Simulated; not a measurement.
# Electron bands of Bi₂Se₃ quintuple layer monolayer

Bi₂Se₃ quintuple layer monolayer, with a = 4.124 Å in the plane. These bands were computed with PBE (a plane-wave cutoff of 420 eV and 12 × 12 × 1 k-points). Zero is the top of the valence band.

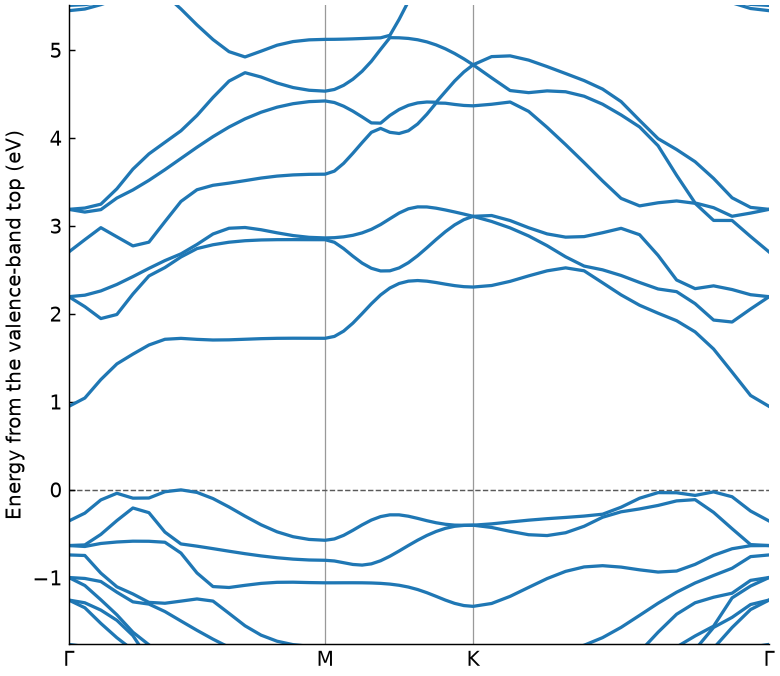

Along this path the valence-band top lies between Γ and M (about 44 % of the way from Γ) and the conduction-band bottom at Γ. That makes an indirect gap of 0.95 eV. Vertical transitions start at 1.30 eV, at Γ. Gaps from PBE tend to fall short of measured ones, often by a third or more. Spin–orbit coupling is left out.

Cost of the run (SCF, bands and DOS, PBE-D3(BJ), Bi2Se3, 5 atoms, k-mesh 12×12×1, cutoff 420 eV): 24 s of wall time on 4 threads of Arm Neoverse V2, shared host.
